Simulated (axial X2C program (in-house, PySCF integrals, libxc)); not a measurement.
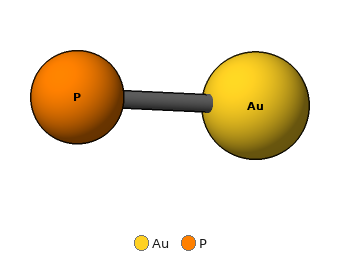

Figure 1. The molecule at the reference distance of 2.145 Å.

AuP⁺: relativistic diatomic calculation

AuP⁺, single determinant with Ω = 1/2. Computed at this level: PBE0, two-component X2C with atomic mean-field Coulomb and Gaunt terms, Au dyall-cv3z, P dyall-v3z (cores contracted) (axial X2C program (in-house, PySCF integrals, libxc)).

**Input file**
```
{"zs": [79, 15], "q": 1, "bas": ["dyall-cv3z", "dyall-v3z"], "levels": ["PBE0", "HF", "TPSS"], "cc": true, "r0": 2.23, "thr": -2.0, "nmax": 90, "npts": 10, "nst": 2, "ntry": 6}
```

The line is the task of a batch: nuclear charges, charge, bases, the levels to run, a first guess of the distance and further settings. This report covers PBE0 with spin-orbit coupling. The log is that of the reference distance 2.145 Å, started from orbitals converged before.

Launched within a batch (the task file carries these settings):
```bash
python <driver script> task.json out
```

**Log**
```
two-component X2C + atomic mean field  PBE0
basis functions 224  fitting functions 1144  grid points 5079
iter        total energy     max residual
   1     -19358.712722540     9.69e-05
   2     -19358.712722546     2.15e-05
   3     -19358.712722549     5.23e-05
   4     -19358.712722549     4.10e-05
   5     -19358.712722549     5.12e-06
converged
one-electron -27077.12728449  Coulomb 7836.27068694  exact exchange -96.58396853  xc functional -295.89127318  nuclear repulsion 292.34265498  atomic mean-field constant -17.72353827
```

**The points of the curve**

```tsv
R (Å)	E (hartree)	dipole (D; origin at the first atom, positive when the second is positive)	highest filled (eV)	lowest empty (eV)
2.016	−19358.705965	3.58	−13.46	−11.06
2.081	−19358.711265	3.83	−13.52	−11.13
2.145	−19358.712723	4.09	−13.56	−11.20
2.220	−19358.710897	4.39	−13.61	−11.27
2.295	−19358.706428	4.70	−13.63	−11.33
```

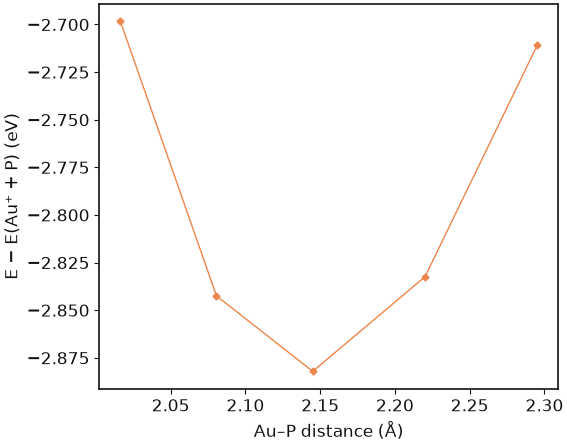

Figure 2. Energy at 5 bond lengths, for one set of occupations held fixed; the line joins the points. A polynomial of degree 3 through 5 points gives rₑ = 2.143 Å, ωₑ = 436.0 cm⁻¹ and Bₑ = 0.1372 cm⁻¹. The minimum lies 2.88 eV below Au⁺ + P, each computed as one determinant at the same level.

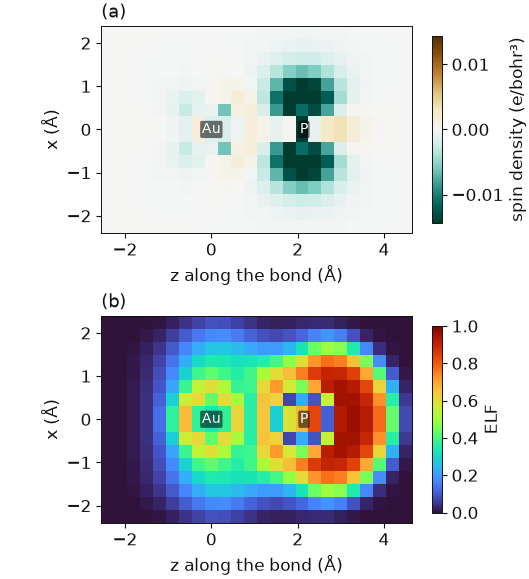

Figure 3. (a) spin density; (b) electron localisation function, in a plane that holds the axis, at 2.15 Å, on points 0.3 Å apart (one half computed, the other mirrored); the structure near the nuclei is finer than these points.

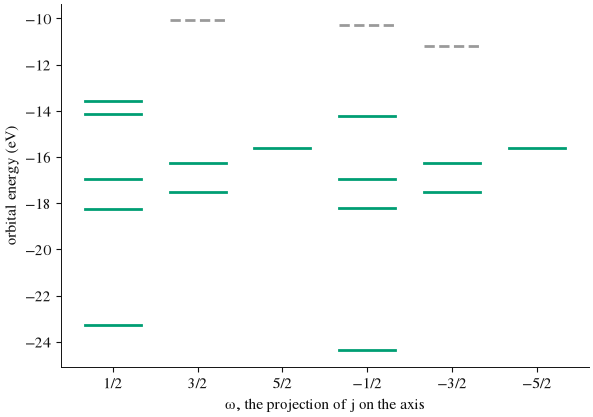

Figure 4. Orbital energies near the frontier at 2.15 Å, filled (solid) and empty (dashed). The highest filled spinor (1/2; 66 % P p, 18 % Au d) lies at −13.56 eV, the lowest empty one (−3/2; 71 % P p, 17 % Au d) at −11.20 eV.

**Summary**

- outcome: converged
- bond length rₑ: 2.143 Å
- ωₑ: 436.0 cm⁻¹
- energy at the minimum: −19358.71272 hartree
- depth below the fragments: 2.88 eV
- hardware: 1 thread of Arm Neoverse V1, 24 GiB of memory available, shared host
- wall time: 23 s
- peak memory: 1 GiB

**Notes**

To bear in mind: 5 of the 10 points asked for were kept.
